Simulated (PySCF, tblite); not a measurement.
# C3H5NO: metal-cation adducts, NMR shifts

Aim: compute the metal-cation adducts, NMR shifts of C3H5NO (`C=CNC=O`).

Computed with tblite 0.8.0 and PySCF 2.14.0 and routines of our own; the level stands in each step. Atoms count from 0.

## 1. The starting structure

10 atoms, charge 0, multiplicity 1; geometry from: start built from the parent or by distance geometry.

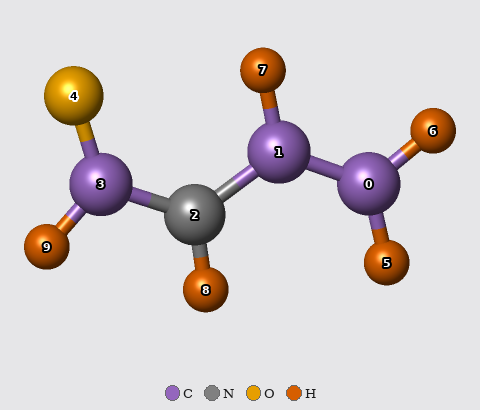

The starting geometry (carbon purple, nitrogen grey, oxygen amber, hydrogen orange).

## 2. Relaxing the molecule with GFN2-xTB

The job: settings as JSON, then the geometry in Å.

```
{"job": {"kind": "relax", "xc": "GFN2-xTB", "basis": "xTB"}, "charge": 0, "multiplicity": 1}
C     -1.767700     0.166100    -0.302200
C     -0.608000     0.206600     0.290700
N      0.570700    -0.199800    -0.313300
C      1.788200    -0.161700     0.267200
O      2.041500     0.169600     1.443400
H     -1.917400    -0.159100    -1.331200
H     -2.675700     0.495200     0.223600
H     -0.488200     0.542500     1.350600
H      0.508100    -0.516800    -1.277700
H      2.566300    -0.533300    -0.396200
```

Command:

```bash
$ OMP_NUM_THREADS=1 python redox_run.py task.json out
```

One launch serves the whole session: the jobs run in the order shown.

Standard output:

```text
step      E/eV     max force
  0    -433.30802    3.060
  1    -433.33070    3.962
  2    -433.43114    0.603
  3    -433.43696    0.485
  4    -433.44162    0.191
  5    -433.44320    0.080
  6    -433.44359    0.064
  7    -433.44401    0.065
  8    -433.44440    0.061
  9    -433.44481    0.068
 10    -433.44518    0.065
 11    -433.44546    0.047
 12    -433.44561    0.034
 13    -433.44569    0.030
 14    -433.44577    0.028
 15    -433.44584    0.034
 16    -433.44590    0.025
 17    -433.44593    0.017
 18    -433.44596    0.018
 19    -433.44599    0.023
 20    -433.44604    0.026
 21    -433.44608    0.020
 22    -433.44611    0.019
 23    -433.44614    0.016
 24    -433.44617    0.021
 25    -433.44619    0.015
 26    -433.44620    0.006
```

Hardware: 1 thread of Arm Neoverse V2, shared host.

Relaxation path:

| step | energy from step 0 (eV) | largest force (eV/Å) |
| --- | --- | --- |
| 0 | 0.0000 | 3.0597 |
| 1 | -0.0227 | 3.9622 |
| 2 | -0.1231 | 0.6032 |
| 3 | -0.1289 | 0.4850 |
| 4 | -0.1336 | 0.1905 |
| 5 | -0.1352 | 0.0803 |
| 6 | -0.1356 | 0.0640 |
| 7 | -0.1360 | 0.0646 |
| 8 | -0.1364 | 0.0609 |
| 9 | -0.1368 | 0.0677 |
| 10 | -0.1372 | 0.0647 |
| 11 | -0.1374 | 0.0468 |
| 12 | -0.1376 | 0.0335 |
| 13 | -0.1377 | 0.0295 |
| 14 | -0.1377 | 0.0279 |
| 15 | -0.1378 | 0.0341 |
| 16 | -0.1379 | 0.0246 |
| 17 | -0.1379 | 0.0171 |
| 18 | -0.1379 | 0.0184 |
| 19 | -0.1380 | 0.0232 |
| 20 | -0.1380 | 0.0259 |
| 21 | -0.1381 | 0.0199 |
| 22 | -0.1381 | 0.0191 |
| 23 | -0.1381 | 0.0161 |
| 24 | -0.1381 | 0.0205 |
| 25 | -0.1382 | 0.0152 |
| 26 | -0.1382 | 0.0057 |

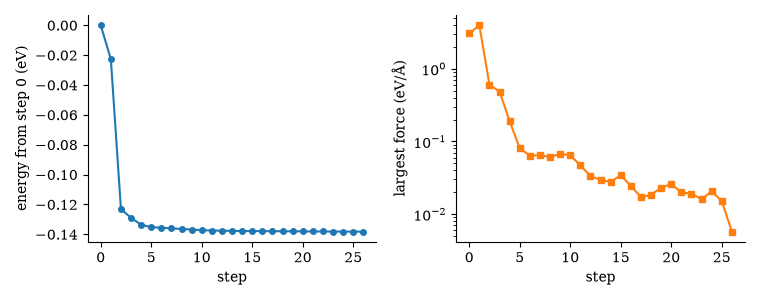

Energy and force, step by step.

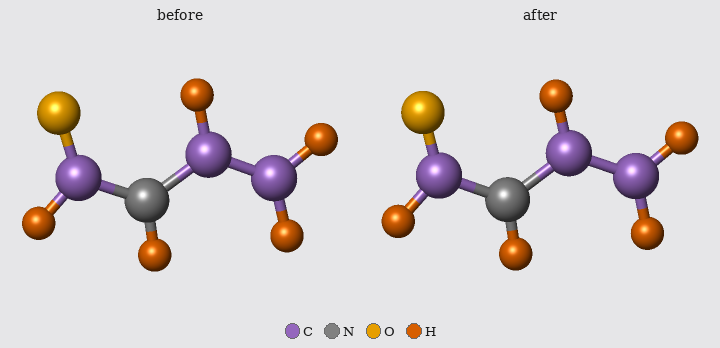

The geometry before (left) and after (right).

Distances of close pairs at the start and the end, largest changes first:

| bond | before (Å) | after (Å) | change (Å) |
| --- | --- | --- | --- |
| C3–O4 | 1.248 | 1.203 | -0.045 |
| C1–H7 | 1.118 | 1.080 | -0.038 |
| C0–H6 | 1.100 | 1.073 | -0.026 |
| C0–C1 | 1.303 | 1.323 | +0.020 |
| C3–H9 | 1.088 | 1.106 | +0.018 |
| C0–H5 | 1.089 | 1.077 | -0.012 |
| N2–C3 | 1.349 | 1.357 | +0.008 |
| N2–H8 | 1.017 | 1.010 | -0.007 |

The end geometry stands in the next job.

## 3. Vibrational analysis with GFN2-xTB

The job: settings as JSON, then the geometry in Å.

```
{"job": {"kind": "ir", "xc": "GFN2-xTB", "basis": "xTB"}, "charge": 0, "multiplicity": 1}
C     -1.786955     0.178147    -0.292775
C     -0.602291     0.198660     0.296122
N      0.575246    -0.197207    -0.325398
C      1.785012    -0.174474     0.289072
O      1.986507     0.182188     1.419785
H     -1.912947    -0.152916    -1.310319
H     -2.670524     0.493970     0.228070
H     -0.451614     0.525150     1.314339
H      0.505882    -0.514869    -1.281770
H      2.589449    -0.529342    -0.382180
```

Standard output:

```text
mode    cm-1     km/mol
  1     129.8      0.28
  2     204.6     11.20
  3     295.3     24.87
  4     415.4      0.14
  5     602.3     90.25
  6     674.6      0.00
  7     754.0     17.12
  8     845.3     10.91
  9     920.3      0.65
 10     923.6      8.86
 11    1003.4     35.24
 12    1111.0      4.06
 13    1216.4     70.07
 14    1243.7     38.25
 15    1359.1     95.05
 16    1388.5     25.62
 17    1427.3    125.34
 18    1701.5     65.91
 19    1765.1    676.59
 20    2775.1    146.62
 21    3095.3      0.93
 22    3108.7     25.59
 23    3163.8     17.42
 24    3427.1      3.32
ZPE 200.680  H(298)-E 217.450  G(298)-E 126.510 kJ/mol  S 305.01 J/(mol K)
```

Hardware: 1 thread of Arm Neoverse V2, shared host.

Which atoms move in the most intense modes:

| cm⁻¹ | km/mol | atoms |
| --- | --- | --- |
| 602 | 90.2 | H8 81 %, N2 11 % |
| 1216 | 70.1 | H8 40 %, C1 30 %, N2 10 % |
| 1244 | 38.2 | H7 75 % |
| 1359 | 95.0 | H5 22 %, N2 22 %, H6 21 %, H8 15 % |
| 1427 | 125.3 | H6 24 %, H5 22 %, N2 22 %, H8 13 % |
| 1702 | 65.9 | C1 51 %, C0 39 % |
| 1765 | 676.6 | C3 61 %, O4 35 % |
| 2775 | 146.6 | H9 94 % |

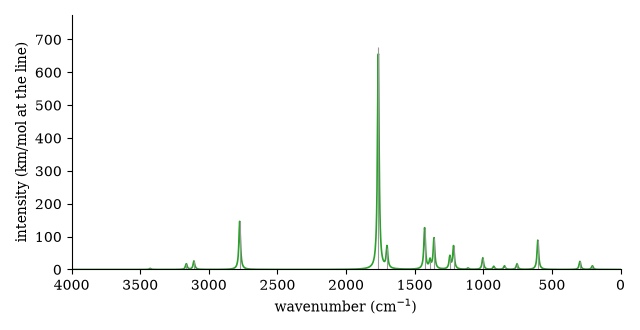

The infrared spectrum from these modes, unscaled. Lines are broadened to a width of 14 cm⁻¹ (Lorentzian).

## 4. Relaxing the molecule at PBE0-D3(BJ)/def2-SVP

Settings changed since step 3:

```diff
@@ -1,2 +1,2 @@
-{"job": {"kind": "ir", "xc": "GFN2-xTB", "basis": "xTB"}, "charge": 0, "multiplicity": 1}
+{"job": {"xc": "PBE0", "basis": "def2-SVP", "d3": "d3bj", "grid": 1, "kind": "geom"}, "charge": 0, "multiplicity": 1}
 C     -1.786955     0.178147    -0.292775
```

Standard output:

```text
step   0  E = -246.83110902  max force = 0.011573
step   1  E = -246.83218984  max force = 0.002193
step   2  E = -246.83220610  max force = 0.000425
step   3  E = -246.83220719  max force = 0.000203
optimisation converged
```

It took 9.2 s on 1 thread of Arm Neoverse V2, shared host.

Relaxation path:

| step | energy from step 0 (eV) | largest force component (eV/Å) |
| --- | --- | --- |
| 0 | 0.0000 | 0.5951 |
| 1 | -0.0294 | 0.1128 |
| 2 | -0.0299 | 0.0219 |
| 3 | -0.0299 | 0.0104 |

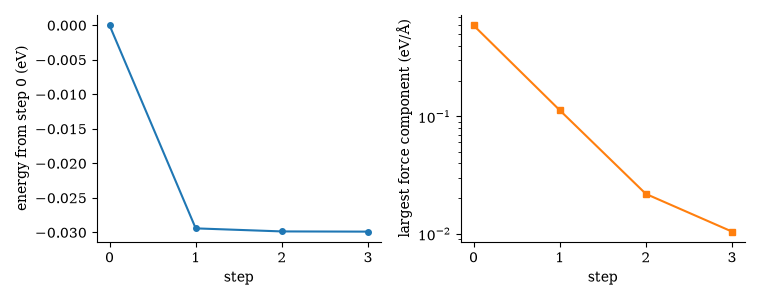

Energy and largest force along the relaxation.

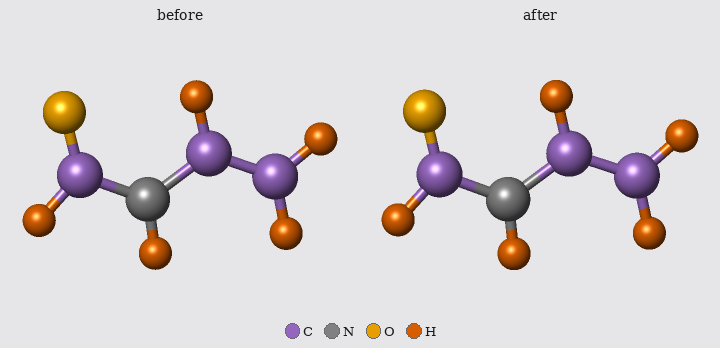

Before and after, at one scale.

Close pairs (by a distance rule), those that changed most:

| bond | before (Å) | after (Å) | change (Å) |
| --- | --- | --- | --- |
| C0–H6 | 1.073 | 1.090 | +0.017 |
| C0–H5 | 1.077 | 1.094 | +0.016 |
| C0–C1 | 1.323 | 1.336 | +0.013 |
| C1–H7 | 1.080 | 1.093 | +0.013 |
| N2–C3 | 1.357 | 1.369 | +0.012 |
| C3–H9 | 1.106 | 1.116 | +0.009 |
| N2–H8 | 1.010 | 1.013 | +0.003 |
| C3–O4 | 1.203 | 1.205 | +0.003 |

The end geometry stands in the next job.

| at the end point | value |
| --- | --- |
| point group (found at 0.08 Å tolerance) | Cs |
| rotational constants (GHz, main isotopes) | 19.951, 2.972, 2.587 |
| dipole moment (D) | 3.31 |

## 5. Single point (C3H5NO): wB97X-D3(BJ)/def2-TZVP

Geometry: PBE0-D3(BJ)/def2-SVP.

The job: settings as JSON, then the geometry in Å.

```
{"job": {"kind": "sp", "xc": "wB97X", "basis": "def2-TZVP", "d3": "d3bj", "grid": 2}, "charge": 0, "multiplicity": 1}
C     -1.805460     0.194165    -0.294790
C     -0.599953     0.197847     0.281787
N      0.578332    -0.200589    -0.334758
C      1.794098    -0.189509     0.294245
O      1.979535     0.158323     1.433233
H     -1.958300    -0.134006    -1.327027
H     -2.679095     0.526065     0.266352
H     -0.439499     0.523291     1.312662
H      0.543206    -0.516603    -1.296767
H      2.610932    -0.545207    -0.377241
```

Standard output:

```text
coarse grid: 8512 points
cycle   1  E = -247.3223933542  dE =  9.345e-01  |g| = 8.670e-01  |ddm| = 2.340e+00
cycle   2  E = -247.1708788709  dE =  1.515e-01  |g| = 1.321e+00  |ddm| = 1.540e+00
cycle   3  E = -247.4799240079  dE = -3.090e-01  |g| = 6.121e-02  |ddm| = 9.758e-01
cycle   4  E = -247.4806860488  dE = -7.620e-04  |g| = 4.047e-02  |ddm| = 6.843e-02
cycle   5  E = -247.4810308316  dE = -3.448e-04  |g| = 7.150e-03  |ddm| = 3.147e-02
cycle   6  E = -247.4810558403  dE = -2.501e-05  |g| = 2.507e-03  |ddm| = 1.381e-02
cycle   7  E = -247.4810591653  dE = -3.325e-06  |g| = 1.076e-03  |ddm| = 5.878e-03
final grid: 82688 points
cycle   8  E = -247.4701865500  dE = -3.517e-05  |g| = 4.842e-03  |ddm| = 3.198e-02
cycle   9  E = -247.4701847634  dE =  1.787e-06  |g| = 6.092e-03  |ddm| = 6.056e-03
cycle  10  E = -247.4701908629  dE = -6.099e-06  |g| = 4.708e-04  |ddm| = 3.703e-03
cycle  11  E = -247.4701909199  dE = -5.707e-08  |g| = 2.446e-04  |ddm| = 5.057e-04
cycle  12  E = -247.4701909381  dE = -1.813e-08  |g| = 6.680e-05  |ddm| = 2.700e-04
cycle  13  E = -247.4701909399  dE = -1.871e-09  |g| = 3.241e-05  |ddm| = 1.242e-04
converged SCF energy = -247.4701909399
```

Wall time 8.8 s (1 thread of Arm Neoverse V2, shared host).

## 6. Geometry optimisation with GFN2-xTB

This step treats C₃H₅AgNO+, `C=CNC=O.[Ag+]`.

The job: settings as JSON, then the geometry in Å.

```
{"job": {"kind": "relax", "xc": "GFN2-xTB", "basis": "xTB"}, "charge": 1, "multiplicity": 1}
C     -1.789200     0.188000    -0.300100
C     -0.610700     0.206500     0.258800
N      0.595800    -0.208200    -0.331600
C      1.791600    -0.174900     0.273600
O      1.976300     0.154500     1.444600
H     -1.969300    -0.135700    -1.335800
H     -2.678700     0.531900     0.255300
H     -0.428100     0.532300     1.317700
H      0.552200    -0.523400    -1.298000
H      2.601600    -0.547900    -0.371900
Ag     0.503900    -2.422800     0.126100
```

Standard output:

```text
step      E/eV     max force
  0    -526.63573    3.890
  1    -526.69836    4.272
  2    -526.83288    0.878
  3    -526.85971    0.830
  4    -526.90229    0.754
  5    -526.98889    1.183
  6    -527.02571    0.974
  7    -527.08079    0.352
  8    -527.09363    0.353
  9    -527.10874    0.312
 10    -527.11829    0.283
 11    -527.12814    0.259
 12    -527.13588    0.264
 13    -527.14398    0.251
 14    -527.14935    0.209
 15    -527.15455    0.215
 16    -527.16082    0.307
 17    -527.17100    0.408
 18    -527.18621    0.384
 19    -527.20471    0.635
 20    -527.22427    0.680
 21    -527.25701    0.660
 22    -527.29577    0.643
 23    -527.31924    1.949
 24    -527.33240    1.486
 25    -527.41141    0.672
 26    -527.46222    0.534
 27    -527.62531    1.086
 28    -527.70107    1.793
 29    -527.73992    0.683
 30    -527.77699    0.584
 31    -527.82259    0.734
 32    -527.86345    0.577
 33    -527.93082    0.777
 34    -527.99068    1.149
 35    -528.03414    0.711
 36    -528.07890    0.929
 37    -528.12011    0.882
 38    -528.15478    0.814
 39    -528.19457    0.833
 40    -528.21739    0.441
 41    -528.22608    0.271
 42    -528.23114    0.229
 43    -528.24137    0.312
 44    -528.25189    0.359
 45    -528.26170    0.285
 46    -528.26777    0.226
 47    -528.27333    0.261
 48    -528.28013    0.302
 49    -528.28734    0.250
 50    -528.29271    0.235
 51    -528.29609    0.148
 52    -528.29872    0.155
 53    -528.30108    0.141
 54    -528.30278    0.103
 55    -528.30378    0.082
 56    -528.30436    0.074
 57    -528.30475    0.074
 58    -528.30510    0.059
 59    -528.30541    0.038
 60    -528.30564    0.039
 61    -528.30580    0.036
 62    -528.30595    0.033
 63    -528.30615    0.031
 64    -528.30638    0.038
 65    -528.30656    0.035
 66    -528.30668    0.031
 67    -528.30677    0.028
 68    -528.30689    0.031
 69    -528.30704    0.042
 70    -528.30716    0.032
 71    -528.30723    0.023
 72    -528.30728    0.017
 73    -528.30734    0.019
 74    -528.30740    0.024
 75    -528.30746    0.025
 76    -528.30754    0.027
 77    -528.30768    0.027
 78    -528.30788    0.037
 79    -528.30812    0.051
 80    -528.30838    0.053
 81    -528.30874    0.063
 82    -528.30947    0.102
 83    -528.31110    0.201
 84    -528.31337    0.279
 85    -528.31732    0.285
 86    -528.31771    0.497
 87    -528.32539    0.382
 88    -528.32825    0.167
 89    -528.33312    0.238
 90    -528.33557    0.550
 91    -528.34044    0.364
 92    -528.34761    0.211
 93    -528.35427    0.474
 94    -528.36684    0.250
 95    -528.38960    0.340
 96    -528.39723    0.955
 97    -528.40751    2.084
 98    -528.44584    0.940
 99    -528.46057    1.250
100    -528.48319    0.575
101    -528.48940    0.486
102    -528.50571    0.455
103    -528.49359    0.959
104    -528.51940    0.228
105    -528.52444    0.342
106    -528.53279    0.462
107    -528.54196    0.561
108    -528.54831    0.326
109    -528.55350    0.417
110    -528.55800    0.349
111    -528.56208    0.301
112    -528.56539    0.269
113    -528.56916    0.181
114    -528.57296    0.183
115    -528.57497    0.226
116    -528.57690    0.244
117    -528.57871    0.185
118    -528.58040    0.106
119    -528.58160    0.054
120    -528.58208    0.038
121    -528.58219    0.025
122    -528.58224    0.024
123    -528.58229    0.018
124    -528.58231    0.010
```

Step by step: (not every step is listed)

| step | energy from step 0 (eV) | largest force (eV/Å) |
| --- | --- | --- |
| 0 | 0.0000 | 3.8903 |
| 1 | -0.0626 | 4.2720 |
| 2 | -0.1972 | 0.8785 |
| 3 | -0.2240 | 0.8297 |
| 4 | -0.2666 | 0.7543 |
| 5 | -0.3532 | 1.1834 |
| 6 | -0.3900 | 0.9739 |
| 7 | -0.4451 | 0.3519 |
| 8 | -0.4579 | 0.3533 |
| 19 | -0.5690 | 0.6346 |
| 30 | -1.1413 | 0.5836 |
| 41 | -1.5904 | 0.2709 |
| 52 | -1.6630 | 0.1550 |
| 63 | -1.6704 | 0.0306 |
| 74 | -1.6717 | 0.0238 |
| 85 | -1.6816 | 0.2852 |
| 96 | -1.7615 | 0.9549 |
| 107 | -1.9062 | 0.5611 |
| 118 | -1.9447 | 0.1056 |
| 119 | -1.9459 | 0.0541 |
| 120 | -1.9464 | 0.0380 |
| 121 | -1.9465 | 0.0251 |
| 122 | -1.9465 | 0.0235 |
| 123 | -1.9466 | 0.0182 |
| 124 | -1.9466 | 0.0095 |

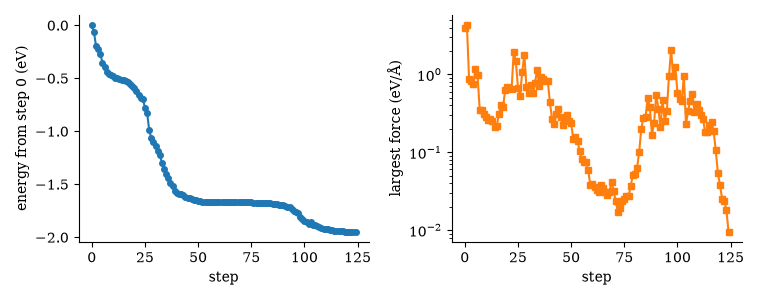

Energy and force, step by step.

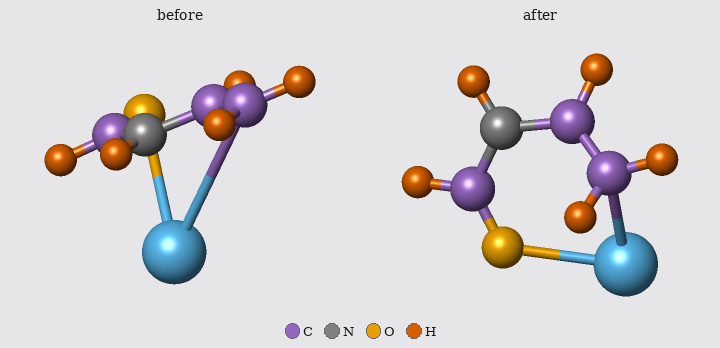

The geometry before (left) and after (right).

Close pairs (by a distance rule), those that changed most:

| bond | before (Å) | after (Å) | change (Å) |
| --- | --- | --- | --- |
| N2–Ag10 | 2.263 | 3.480 | +1.217 |
| C0–Ag10 | 3.501 | 2.448 | -1.053 |
| O4–Ag10 | 3.248 | 2.304 | -0.944 |
| C3–Ag10 | 2.595 | 3.169 | +0.574 |
| C0–C1 | 1.304 | 1.353 | +0.048 |
| C1–H7 | 1.123 | 1.085 | -0.037 |
| C0–H6 | 1.104 | 1.084 | -0.020 |
| C1–N2 | 1.406 | 1.388 | -0.018 |

The final coordinates are the input of the step that follows.

## 7. Infrared spectrum with GFN2-xTB

The job: settings as JSON, then the geometry in Å.

```
{"job": {"kind": "ir", "xc": "GFN2-xTB", "basis": "xTB"}, "charge": 1, "multiplicity": 1}
C     -1.411731    -0.433502    -0.002386
C     -0.526031     0.577727     0.147815
N      0.777908     0.565873    -0.326889
C      1.584173    -0.516356    -0.322110
O      1.248825    -1.642972     0.006646
H     -1.241990    -1.202783    -0.757836
H     -2.434418    -0.263708     0.313370
H     -0.806768     1.497703     0.650758
H      1.202539     1.469014    -0.505301
H      2.614869    -0.303862    -0.630928
Ag    -0.461901    -2.146815     1.465647
```

Standard output:

```text
mode    cm-1     km/mol
  1      94.5      8.53
  2     137.6     12.04
  3     167.9      0.91
  4     221.9      6.54
  5     301.8      6.22
  6     370.5     35.87
  7     464.9      7.81
  8     636.1     83.50
  9     685.6     14.62
 10     809.0     26.85
 11     871.1     80.20
 12     907.7      1.64
 13     933.9     25.09
 14     968.7      7.97
 15    1073.9     15.30
 16    1184.4      8.24
 17    1273.0      0.87
 18    1319.8      2.00
 19    1346.7      1.57
 20    1385.9    266.80
 21    1560.3     81.71
 22    1651.5    350.13
 23    2898.1      2.56
 24    2925.8     11.75
 25    3023.7      2.60
 26    3043.6      5.47
 27    3384.2     97.75
ZPE 201.224  H(298)-E 222.135  G(298)-E 116.254 kJ/mol  S 355.13 J/(mol K)
```

Hardware: 1 thread of Arm Neoverse V2, shared host.

The strongest bands and the atoms that carry them (share of the mass-weighted mode):

| cm⁻¹ | km/mol | atoms |
| --- | --- | --- |
| 370 | 35.9 | C3 19 %, N2 18 %, H9 17 %, H7 10 % |
| 636 | 83.5 | H8 75 % |
| 809 | 26.9 | C3 23 %, N2 21 %, C1 16 %, H5 14 % |
| 871 | 80.2 | H6 55 %, H5 21 %, C0 14 % |
| 1386 | 266.8 | N2 48 %, H8 27 %, C3 12 % |
| 1560 | 81.7 | C1 44 %, C0 33 % |
| 1652 | 350.1 | C3 57 %, O4 31 % |
| 3384 | 97.8 | H8 93 % |

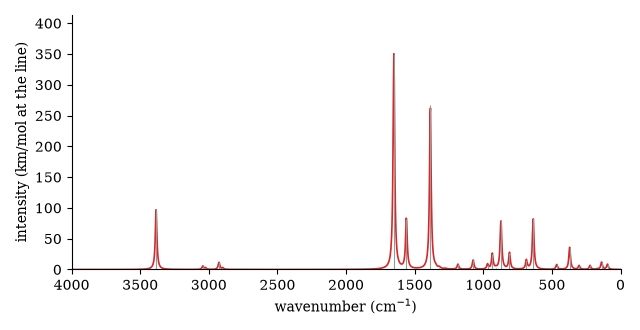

The infrared spectrum from these modes, unscaled. Lines are broadened to a width of 14 cm⁻¹ (Lorentzian).

## 8. Geometry optimisation at PBE0-D3(BJ)/def2-SVP

This step treats C3H5AgNO+, `C=CNC=O.[Ag+]`.

Settings changed since step 7:

```diff
@@ -1,2 +1,2 @@
-{"job": {"kind": "ir", "xc": "GFN2-xTB", "basis": "xTB"}, "charge": 1, "multiplicity": 1}
+{"job": {"xc": "PBE0", "basis": "def2-SVP", "d3": "d3bj", "grid": 1, "kind": "geom"}, "charge": 1, "multiplicity": 1}
 C     -1.411731    -0.433502    -0.002386
```

Standard output:

```text
step   0  E = -393.56379250  max force = 0.010371
step   1  E = -393.56513052  max force = 0.003955
step   2  E = -393.56516566  max force = 0.000954
step   3  E = -393.56526845  max force = 0.000614
step   4  E = -393.56527984  max force = 0.000200
optimisation converged
```

Run time: 33 s. Hardware: 1 thread of Arm Neoverse V2, shared host.

Along the way:

| step | energy from step 0 (eV) | largest force component (eV/Å) |
| --- | --- | --- |
| 0 | 0.0000 | 0.5333 |
| 1 | -0.0364 | 0.2034 |
| 2 | -0.0374 | 0.0491 |
| 3 | -0.0402 | 0.0316 |
| 4 | -0.0405 | 0.0103 |

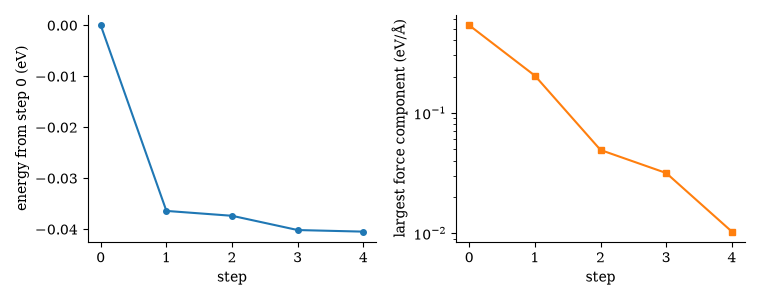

Energy and largest force along the relaxation.

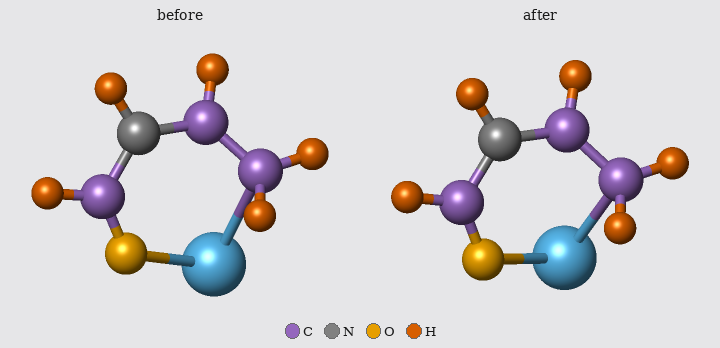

Before and after, at one scale.

Close pairs (by a distance rule), those that changed most:

| bond | before (Å) | after (Å) | change (Å) |
| --- | --- | --- | --- |
| C0–Ag10 | 2.448 | 2.382 | -0.066 |
| O4–Ag10 | 2.304 | 2.333 | +0.029 |
| N2–C3 | 1.350 | 1.365 | +0.016 |
| C1–H7 | 1.085 | 1.096 | +0.010 |
| C3–H9 | 1.097 | 1.107 | +0.010 |
| C0–H6 | 1.084 | 1.093 | +0.009 |
| C0–C1 | 1.353 | 1.361 | +0.009 |
| C0–H5 | 1.091 | 1.096 | +0.004 |

The next job starts from the end point, and lists it.

| at the end point | value |
| --- | --- |
| point group (found at 0.08 Å tolerance) | C1 |
| rotational constants (GHz, main isotopes) | 3.971, 1.639, 1.260 |

[end of part 1 of 4]
